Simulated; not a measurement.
# linear Ir chain: one chain at several levels of theory, part 2 of 4

How many channels does the linear Ir chain carry, and how sure is the answer?

DFT PBE, plane waves, PAW; relaxation of a chain's period (the session's first sound run).

So far. Step 2 (Relaxing the period, level PBE, cutoff 420 eV): The cell's length comes to 2.283 Å with an absolute moment of 0.65 μB a cell. That is -13 % against the start, more than a small adjustment.

## (3) Bands of the perfect wire, level PBE, k-mesh 1×1×36

This step: DFT PBE, plane waves, PAW; channels and complex bands of a perfect chain.

At the relaxed period the Bloch states of the perfect chain are found at each energy: those that move forward count the open channels, and those that decay describe how a disturbance dies away inside the wire itself. An energy step of 0.035 eV is under the 0.039 eV that the program asks for its thermal average at 300 K.

Input file input.yaml:

```yaml
crystal:
  lattice:
    - [7.5, 0.0, 0.0]
    - [0.0, 7.5, 0.0]
    - [0.0, 0.0, 2.2830004029]
  atoms:
    - { symbol: Ir, position: [0.5, 0.5, 0.0], spin: 0.46 }
magnetization:
  spin_polarized: true
kpoints:
  mp_grid: { grid: [1, 1, 36] }
  band_path: { path: ["Γ", Z], npoints: 60 }
scf:
  occupations: { method: fermi_dirac, width: 0.05 }
hamiltonian:
  xc: pbe
output:
  transmission:
    e_range: [-2, 2]
    de: 0.035
    kmesh: [1, 1]
    reduced_basis: true
    leads: [[0, 0]]
  dos: { projected: true, e_range: [-6, 4] }
  write_potential: true
  write_density: true
  volumetric_format: npy
  elf: true
```

Run with:

```console
$ dft run input.yaml --threads 4 --pin off --max-ram 8192MiB --backend cpu --events-out ev --progress --plain --runs-dir out
```

Numbers of over 12 decimals in the logs are rounded to 6 here.

The program printed:

```text
[...]
Crystal: 1 atoms, lattice volume = 128.419 Å³
Basis set: ecut = 420 eV, 2511 PW (Γ)
Bands: 13, of which v1, the nominal top of the filled ones, is band 9 counted from 1 (8 counted from 0)
Symmetry: 16 space group operations
[...]
k-points: 19 of 36
[...]
Starting moments: Σ|m| = 0.46 μB on 1 of 1 site
[...]
SCF iter  10: F=-11931.508700 eV  HF=-11931.508700 eV  |F-HF|=1.82e-12  |Δ(HF+E_count)|=  3.67e-10  Δρ=1.09e-7 (↑3.56e-8 ↓1.09e-7)  dr2=6.98e-12  dr2_m=4.38e-12  M=0.663 μB ∫|m|=0.666 μB  ethr=3.97e-12  ⟨swp⟩=1.6  Hψ=1423  notcnv=0
SCF 1 converged in 10 iterations: F = -11931.508700 eV  dr2 = 6.98e-12
[...]
transmission: 6 of 36 steps passed
transmission: 9 of 36 steps passed
[...]
transmission: 36 of 36 steps passed
WARN: The output density's exchange-correlation potential varies sharply where the density is thin. Do not read a vacuum level from v_tot or v_xc, or from such a field of the output density. On a cell that repeats whose density bears no net charge and no dipole along the vacuum's axis use v_es (v_loc + v_h of the components); under efield.dipole_correction with no amplitude use v_es + v_field, which holds any externa [...]
NSCF: frozen V_eff on 61 k-points
SCF converged after 10 iterations
Magnetization: 0.6633 μB (8.8316 up, 8.1684 down)
Absolute magnetization: 0.6662 μB (∫|ρ↑−ρ↓|, with the PAW one-centre terms)
[...]
Per-site moments (μB) at R_I (Å): [(0.483457, 0.941738)]
Free energy (F): -11931.508700 eV
[...]
Internal energy: -11931.492685 eV  (E = F + TS)
E sigma→0 (E₀):  -11931.500693 eV
Entropy (-TS):   -0.016015 eV (-16.015 meV/atom)
Fermi energy:    -2.308318 eV
[...]
--- Band table (eV; the first three rows and the last of 38) ---
  k-point 0 ↑: bands = [... 5 lower, -4.5959, -4.1387, -4.1336, -0.3685, -0.3685, 0.6953, 0.6953, 2.8597]
  k-point 1 ↑: bands = [... 5 lower, -4.5786, -4.1287, -4.1237, -0.5526, -0.5526, 0.8458, 0.8458, 2.8812]
  k-point 2 ↑: bands = [... 5 lower, -4.5270, -4.0989, -4.0939, -0.9542, -0.9542, 1.1509, 1.1509, 2.9459]
  k-point 18 ↓: bands = [... 5 lower, -6.6007, -2.0408, -2.0391, -1.1515, 3.1994, 8.1830, 8.1830, 8.3230]
--- Transmission ---
  basis      : 497 plane waves across, 3 finite elements along
  points     : 1, standing for a mesh of 1 x 1
  filling    : by the input's occupations and mesh, since the crystals that have channels conduct as metals do. If one of these is a semiconductor, that mesh has misplaced its level
  energies   : 115 from -2.000000 to 1.990000 eV about the Fermi level, 0.035000 eV apart; the leads are filled to 0.000000 eV, and channels, transmission and decay are at -0.005000 eV
  crystal 0  : Ir1, at the sites [0, 0], period 2.2830 Å: whole cells are its period
    offset         : up to 0.0000 Å between an atom of the period and one for which it stands
    filled         : 5.9 meV over the level at which it is neutral
    channels       : 4.000000e0 up, 6.000000e0 down
    conductance    : 6.8872e14 S/m² at 300 K; may be off by some 0.0 % by where its bands' edges are placed, 0.0 % from the distance to neutral
```

The job ended after 19 s (4 threads of Intel Xeon 6975P-C (Granite Rapids), shared host; peak memory 0.5 GiB).

This step gave:

| Property | Result |
| --- | --- |
| energy at zero smearing | -11931.5007 eV |
| total moment | 0.6633 μB |
| absolute moment | 0.6662 μB |
| channels at the energy nearest the Fermi level, spin up | 4 |
| channels at the energy nearest the Fermi level, spin down | 6 |
| conductance of the lead as this run defines it | 5.000 G₀ |
| band gap | 0 eV |

Table of open channels of the lead by energy, zero at the Fermi level:

| energy (eV) | spin up | spin down |
| --- | --- | --- |
| -2.000 | 4 | 3 |
| -1.510 | 6 | 4 |
| -0.985 | 6 | 6 |
| -0.495 | 6 | 6 |
| -0.005 | 4 | 6 |
| 0.485 | 4 | 4 |
| 1.010 | 3 | 4 |
| 1.500 | 3 | 3 |

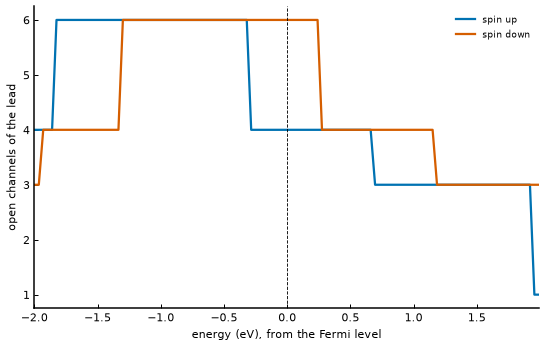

Open channels of the lead, plotted against energy.

Spin up; the slowest values at each energy, most degenerate partners merged, listed up to 1.5 1/Å. Table of Im kz of the slowest decaying states by energy, zero at the Fermi level:

| energy (eV) | decay 1 (Å⁻¹) | decay 2 (Å⁻¹) | decay 3 (Å⁻¹) | decay 4 (Å⁻¹) |
| --- | --- | --- | --- | --- |
| -2.0000 | 0.310 | 0.315 | 1.35 | 1.39 |
| -1.7550 | 1.33 | 1.36 | - | - |
| -1.5100 | 1.30 | 1.34 | 1.49 | - |
| -1.2650 | 1.28 | 1.31 | 1.46 | - |
| -0.9850 | 1.25 | 1.29 | 1.44 | - |
| -0.7400 | 1.22 | 1.26 | 1.41 | - |
| -0.4950 | 1.20 | 1.23 | 1.39 | - |
| -0.2500 | 0.162 | 0.162 | 1.17 | 1.21 |
| -0.0050 | 0.349 | 0.349 | 1.14 | 1.18 |
| 0.2400 | 0.454 | 0.454 | 1.12 | 1.15 |
| 0.4850 | 0.530 | 0.530 | 1.09 | 1.12 |
| 0.7650 | 0.108 | 0.597 | 0.598 | 1.06 |
| 1.0100 | 0.218 | 0.645 | 0.645 | 1.03 |
| 1.2550 | 0.283 | 0.685 | 0.685 | 0.997 |
| 1.5000 | 0.331 | 0.720 | 0.720 | 0.966 |
| 1.7450 | 0.369 | 0.750 | 0.750 | 0.935 |

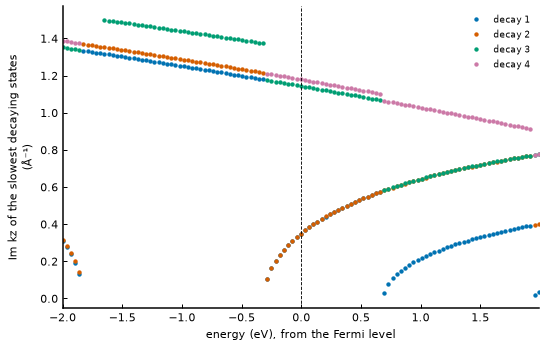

Im kz of the slowest decaying states, plotted against energy.

Spin down; the slowest values at each energy, most degenerate partners merged, listed up to 1.5 1/Å. Im kz of the slowest decaying states against energy, zero at the Fermi level:

| energy (eV) | decay 1 (Å⁻¹) | decay 2 (Å⁻¹) | decay 3 (Å⁻¹) | decay 4 (Å⁻¹) |
| --- | --- | --- | --- | --- |
| -2.0000 | 0.120 | 0.593 | 0.597 | 1.36 |
| -1.7550 | 0.481 | 0.487 | 1.34 | 1.37 |
| -1.5100 | 0.324 | 0.331 | 1.31 | 1.34 |
| -1.2650 | 1.29 | 1.32 | 1.47 | - |
| -0.9850 | 1.26 | 1.29 | 1.44 | - |
| -0.7400 | 1.23 | 1.26 | 1.42 | - |
| -0.4950 | 1.21 | 1.24 | 1.40 | - |
| -0.2500 | 1.18 | 1.21 | 1.37 | - |
| -0.0050 | 1.15 | 1.18 | 1.35 | - |
| 0.2400 | 1.13 | 1.16 | 1.32 | 1.50 |
| 0.4850 | 0.289 | 0.290 | 1.10 | 1.13 |
| 0.7650 | 0.423 | 0.423 | 1.07 | 1.09 |
| 1.0100 | 0.503 | 0.503 | 1.04 | 1.06 |
| 1.2550 | 0.120 | 0.564 | 0.564 | 1.01 |
| 1.5000 | 0.219 | 0.614 | 0.614 | 0.976 |
| 1.7450 | 0.280 | 0.656 | 0.656 | 0.944 |

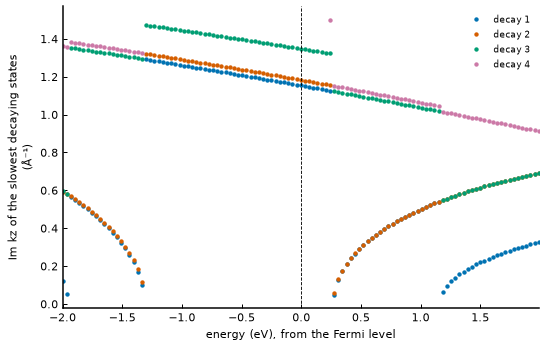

Im kz of the slowest decaying states against energy.

The electronic bands at the labelled points (eV, zero at the Fermi level):

| point | up 7 | up 8 | up 9 | up 10 | down 7 | down 8 | down 9 | down 10 |
| --- | --- | --- | --- | --- | --- | --- | --- | --- |
| Γ | -1.83 | -1.83 | 1.94 | 1.94 | -1.32 | -1.31 | 2.28 | 2.28 |
| Z | -0.31 | -0.31 | 0.69 | 5.45 | 0.27 | 0.27 | 1.16 | 5.51 |

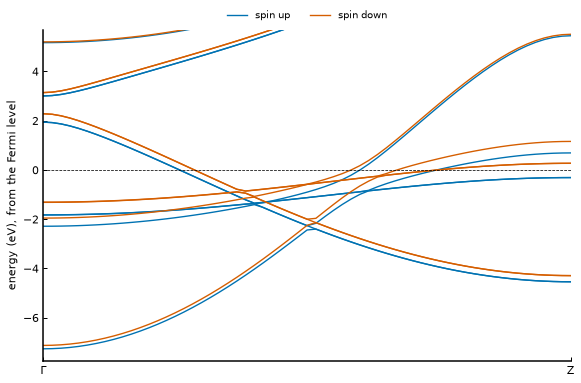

Electronic bands along the path; the two colours are the two spins.

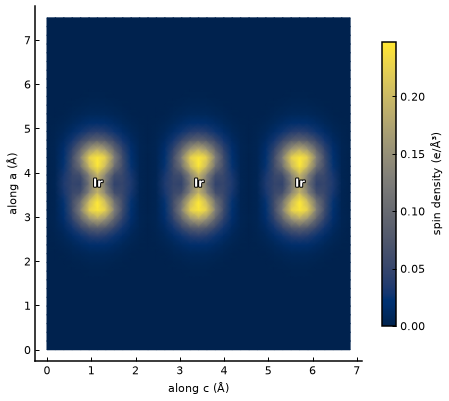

Spin density in the ca plane at fractional y = 0.500, with atoms of Ir within 0.2 Å of it. The map starts off the cell's origin, so that atoms lie inside it.

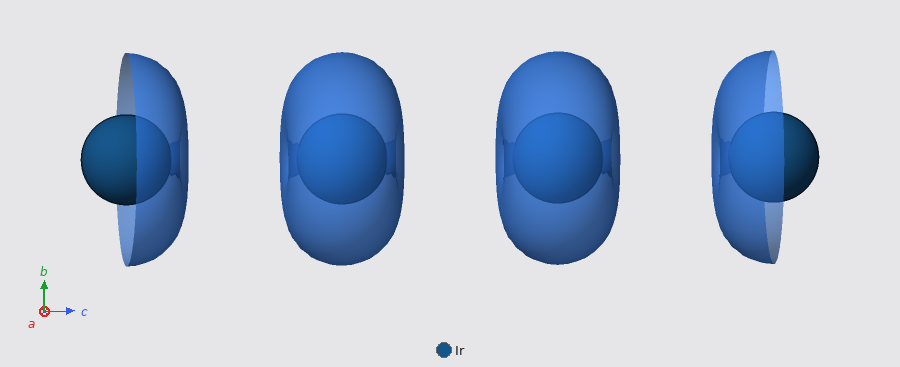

Surface of spin density = 0.052 e/Å³, which holds about 70 % of the integral of its size. 1×1×3 cells are drawn.

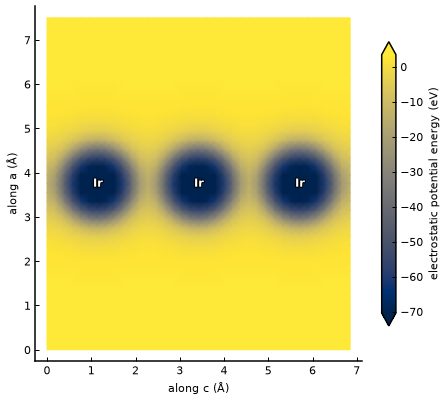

Electrostatic potential energy in the ca plane at fractional y = 0.500, with atoms of Ir within 0.2 Å of it. With pseudopotentials it is smooth inside the atoms' cores, unlike the true potential. The map starts off the cell's origin, so that atoms lie inside it.

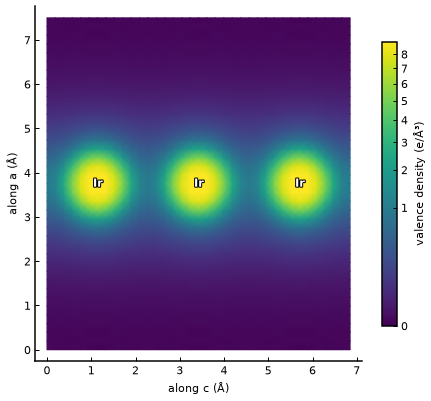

Valence density in the ca plane at fractional y = 0.500, with atoms of Ir within 0.2 Å of it. It is the smooth field of the valence electrons, not physical close to the nuclei. The map starts off the cell's origin, so that atoms lie inside it. The colour scale is stretched toward low values.

By hand: the program gives 6.8872 × 10^14 S/m² over the cell's cross-section of 56.25 Å² = 5.625 × 10^-19 m², so one cell conducts 3.874 × 10^-4 S. Divided by G0 = 2e²/h = 7.748 × 10^-5 S this is 5.00 G0, a resistance of 2.58 kΩ.

At the computed energy nearest the Fermi level there are 4 spin-up and 6 spin-down channels, and the thermal average gives 5.00 G₀.

## (4) The relaxed wire

This step: DFT PBEsol, plane waves, PAW; relaxation of a chain's period.

The relaxation is repeated under another functional. PBEsol weakens PBE's gradient terms and usually lands between LDA and PBE.

input.yaml, the sections that differ from step 3:

```yaml
crystal:
  lattice:
    - [7.5, 0.0, 0.0]
    - [0.0, 7.5, 0.0]
    - [0.0, 0.0, 2.6226]
  atoms:
    - { symbol: Ir, position: [0.5, 0.5, 0.0], spin: 1.0 }
kpoints:
  mp_grid: { grid: [1, 1, 31] }
hamiltonian:
  xc: pbesol
relax:
  cell: { fix: [a, b, alpha, beta, gamma] }
  max_steps: 60
# magnetization, scf: as in step 3
# output: removed
```

The program printed:

```text
[...]
Crystal: 1 atoms, lattice volume = 147.521 Å³
Basis set: ecut = 420 eV, 2913 PW (Γ), exchange–correlation on 108×108×36 points (8 copies of the dense FFT grid, shifted against one another)
Bands: 13, of which v1, the nominal top of the filled ones, is band 9 counted from 1 (8 counted from 0)
Symmetry: 16 space group operations
[...]
-0.112671       0.000000       0.000000
        0.000000      -0.112671       0.000000
        0.000000       0.000000      -0.029881
  P = ⅓ Tr σ = -0.0851 GPa (-0.851 kbar)
--- Relaxed structure (5 steps of the walk, 5 accepted, 1 SCFs on fresh bases) ---
[...]
cell:  # Å, volume = 127.0804 Å³
    - [7.5, 0.0, 0.0]
    - [0.0, 7.5, 0.0]
    - [0.0, 0.0, 2.259208]
  atoms:
    - { symbol: Ir, position: [0.5, 0.5, 0.0] }
[key lines of the parts left out:]
SCF converged after 7 iterations
Magnetization: 0.6306 μB (8.8153 up, 8.1847 down)
Free energy (F): -11794.679559 eV
Fermi energy:    -2.385532 eV
```

The job ended after 9.6 s (4 threads; peak memory 0.46 GiB; 17 s of CPU time).

Step by step:

| step | energy less that of the first step (eV) | largest force component (eV/Å) | pressure (GPa) | volume (Å³) |
| --- | --- | --- | --- | --- |
| 1 | 0.0000 | 0.0000 | -3.22 | 147.52 |
| 2 | -0.4199 | 0.0000 | -3.10 | 140.33 |
| 3 | -0.7637 | 0.0000 | -2.06 | 133.25 |
| 4 | -0.8863 | 0.0000 | 0.36 | 126.06 |
| 5 | -0.8903 | 0.0000 | -0.09 | 127.08 |
| 6* | -0.8889 | 0.0000 | -0.09 | 127.08 |

Relaxation steps marked * repeat the geometry before them on a plane-wave basis chosen anew for their cell, so energy and pressure can jump there.

| cell as run | before | after | change |
| --- | --- | --- | --- |
| c (Å) | 2.623 | 2.259 | -13.9 % |

The relaxed structure:

```
Ir
1.0
     7.50000    0.00000    0.00000
     0.00000    7.50000    0.00000
     0.00000    0.00000    2.25921
Ir
1
Direct
  0.50000 0.50000 0.00000
```

The cell's length comes to 2.259 Å, -1.0 % against the first run, with an absolute moment of 0.63 μB a cell. That is -14 % against the start, more than a small adjustment.

The cell shrank by 13.9 % in its periodic edges.

## (5) Bands of the perfect wire, level PBEsol, k-mesh 1×1×36

This step: DFT PBEsol, plane waves, PAW; channels and complex bands of a perfect chain.

The channels are counted again under PBEsol, at the period that it gave.

input.yaml, the sections that differ from step 4:

```yaml
crystal:
  lattice:
    - [7.5, 0.0, 0.0]
    - [0.0, 7.5, 0.0]
    - [0.0, 0.0, 2.2592078931]
  atoms:
    - { symbol: Ir, position: [0.5, 0.5, 0.0], spin: 0.44 }
kpoints:
  mp_grid: { grid: [1, 1, 36] }
  band_path: { path: ["Γ", Z], npoints: 60 }
output:
  transmission:
    e_range: [-2, 2]
    de: 0.035
    kmesh: [1, 1]
    reduced_basis: true
    leads: [[0, 0]]
  dos: { projected: true, e_range: [-6, 4] }
# magnetization, scf, hamiltonian: as in step 4
# relax: removed
```

The program printed:

```text
[...]
Crystal: 1 atoms, lattice volume = 127.080 Å³
Basis set: ecut = 420 eV, 2479 PW (Γ)
Bands: 13, of which v1, the nominal top of the filled ones, is band 9 counted from 1 (8 counted from 0)
Symmetry: 16 space group operations
[...]
k-points: 19 of 36
[...]
Starting moments: Σ|m| = 0.44 μB on 1 of 1 site
[...]
--- Transmission ---
  basis      : 497 plane waves across, 3 finite elements along
  points     : 1, standing for a mesh of 1 x 1
[...]
crystal 0  : Ir1, at the sites [0, 0], period 2.2592 Å: whole cells are its period
[...]
filled         : 4.1 meV over the level at which it is neutral
    channels       : 4.000000e0 up, 6.000000e0 down
[...]
[key lines of the parts left out:]
SCF converged after 10 iterations
Magnetization: 0.6490 μB (8.8245 up, 8.1755 down)
Free energy (F): -11794.680451 eV
Fermi energy:    -2.351077 eV
```

Run time: 18 s. Hardware: 4 threads; peak memory 0.49 GiB; 35 s of CPU time.

At the computed energy nearest the Fermi level there are 4 spin-up and 6 spin-down channels, and the thermal average gives 5.00 G₀.

## (6) Relaxing the period

This step: DFT RPBE, plane waves, PAW; relaxation of a chain's period.

The relaxation is repeated under another functional. RPBE strengthens the exchange enhancement and tends to longer, weaker bonds than PBE.

input.yaml, the sections that differ from step 5:

```yaml
crystal:
  lattice:
    - [7.5, 0.0, 0.0]
    - [0.0, 7.5, 0.0]
    - [0.0, 0.0, 2.6226]
  atoms:
    - { symbol: Ir, position: [0.5, 0.5, 0.0], spin: 1.0 }
kpoints:
  mp_grid: { grid: [1, 1, 31] }
hamiltonian:
  xc: rpbe
relax:
  cell: { fix: [a, b, alpha, beta, gamma] }
  max_steps: 60
# magnetization, scf: as in step 5
# output: removed
```

The program printed:

```text
[...]
Crystal: 1 atoms, lattice volume = 147.521 Å³
Basis set: ecut = 420 eV, 2913 PW (Γ), exchange–correlation on 108×108×36 points (8 copies of the dense FFT grid, shifted against one another)
Bands: 13, of which v1, the nominal top of the filled ones, is band 9 counted from 1 (8 counted from 0)
Symmetry: 16 space group operations
[...]
-0.133012       0.000000       0.000000
        0.000000      -0.133012       0.000000
        0.000000       0.000000      -0.001164
  P = ⅓ Tr σ = -0.0891 GPa (-0.891 kbar)
--- Relaxed structure (6 steps of the walk, 6 accepted, 1 SCFs on fresh bases) ---
[...]
cell:  # Å, volume = 129.1395 Å³
    - [7.5, 0.0, 0.0]
    - [0.0, 7.5, 0.0]
    - [0.0, 0.0, 2.295813]
  atoms:
    - { symbol: Ir, position: [0.5, 0.5, 0.0] }
[key lines of the parts left out:]
SCF converged after 9 iterations
Magnetization: 0.6620 μB (8.8310 up, 8.1690 down)
Free energy (F): -11945.300179 eV
Fermi energy:    -2.256899 eV
```

Run time: 9.8 s. Hardware: 4 threads; peak memory 0.48 GiB; 18 s of CPU time.

The steps of the relaxation:

| step | energy less that of the first step (eV) | largest force component (eV/Å) | pressure (GPa) | volume (Å³) |
| --- | --- | --- | --- | --- |
| 1 | 0.0000 | 0.0000 | -2.64 | 147.52 |
| 2 | -0.3302 | 0.0000 | -2.35 | 140.33 |
| 3 | -0.5802 | 0.0000 | -1.29 | 133.14 |
| 4 | -0.5904 | 0.0000 | 1.25 | 125.95 |
| 5 | -0.6284 | 0.0000 | -0.05 | 129.02 |
| 6 | -0.6284 | 0.0000 | -0.09 | 129.14 |
| 7* | -0.6266 | 0.0000 | -0.09 | 129.14 |

Relaxation steps marked * repeat the geometry before them on a plane-wave basis chosen anew for their cell, so energy and pressure can jump there.

| cell as run | before | after | change |
| --- | --- | --- | --- |
| c (Å) | 2.623 | 2.296 | -12.5 % |

Final coordinates:

```cif
data_structure
_symmetry_space_group_name_H-M 'P 1'
_symmetry_Int_Tables_number 1
_cell_length_a 7.5000
_cell_length_b 7.5000
_cell_length_c 2.2958
_cell_angle_alpha 90.000
_cell_angle_beta 90.000
_cell_angle_gamma 90.000
_cell_volume 129.14
loop_
_atom_site_label
_atom_site_type_symbol
_atom_site_fract_x
_atom_site_fract_y
_atom_site_fract_z
_atom_site_occupancy
Ir1 Ir 0.50000 0.50000 0.00000 1
```

The cell's length comes to 2.296 Å, +0.6 % against the first run, with an absolute moment of 0.66 μB a cell. That is -12 % against the start, more than a small adjustment.

The cell shrank by 12.5 % in its periodic edges.

## (7) Bands of the perfect wire, level RPBE, k-mesh 1×1×35

This step: DFT RPBE, plane waves, PAW; channels and complex bands of a perfect chain.

The channels are counted again under RPBE, at the period that it gave.

input.yaml, the sections that differ from step 6:

```yaml
crystal:
  lattice:
    - [7.5, 0.0, 0.0]
    - [0.0, 7.5, 0.0]
    - [0.0, 0.0, 2.2958134713]
  atoms:
    - { symbol: Ir, position: [0.5, 0.5, 0.0], spin: 0.47 }
kpoints:
  mp_grid: { grid: [1, 1, 35] }
  band_path: { path: ["Γ", Z], npoints: 60 }
output:
  transmission:
    e_range: [-2, 2]
    de: 0.035
    kmesh: [1, 1]
    reduced_basis: true
    leads: [[0, 0]]
  dos: { projected: true, e_range: [-6, 4] }
# magnetization, scf, hamiltonian: as in step 6
# relax: removed
```

The program printed:

```text
[...]
Crystal: 1 atoms, lattice volume = 129.140 Å³
Basis set: ecut = 420 eV, 2527 PW (Γ)
Bands: 13, of which v1, the nominal top of the filled ones, is band 9 counted from 1 (8 counted from 0)
Symmetry: 16 space group operations
[...]
k-points: 18 of 35
[...]
Starting moments: Σ|m| = 0.47 μB on 1 of 1 site
[...]
--- Transmission ---
  basis      : 497 plane waves across, 3 finite elements along
  points     : 1, standing for a mesh of 1 x 1
[...]
crystal 0  : Ir1, at the sites [0, 0], period 2.2958 Å: whole cells are its period
[...]
filled         : 4.9 meV under the level at which it is neutral
    channels       : 4.000000e0 up, 6.000000e0 down
[...]
[key lines of the parts left out:]
SCF converged after 10 iterations
Magnetization: 0.6785 μB (8.8392 up, 8.1608 down)
Free energy (F): -11945.301311 eV
Fermi energy:    -2.257793 eV
```

Elapsed: 20 s, on 4 threads; peak memory 0.5 GiB; 38 s of CPU time.

At the computed energy nearest the Fermi level there are 4 spin-up and 6 spin-down channels, and the thermal average gives 5.00 G₀.

[end of part 2 of 4]

[Logs are printed without paths, hosts, clocks, repeated set-up lines and the standing remarks that a program may print on its own settings, such as how far it seeks lower states.]

[Hosts, paths, dates, database ids (printed as entryN), source tags and the programs' standing remarks are cut or masked in the printed files.]
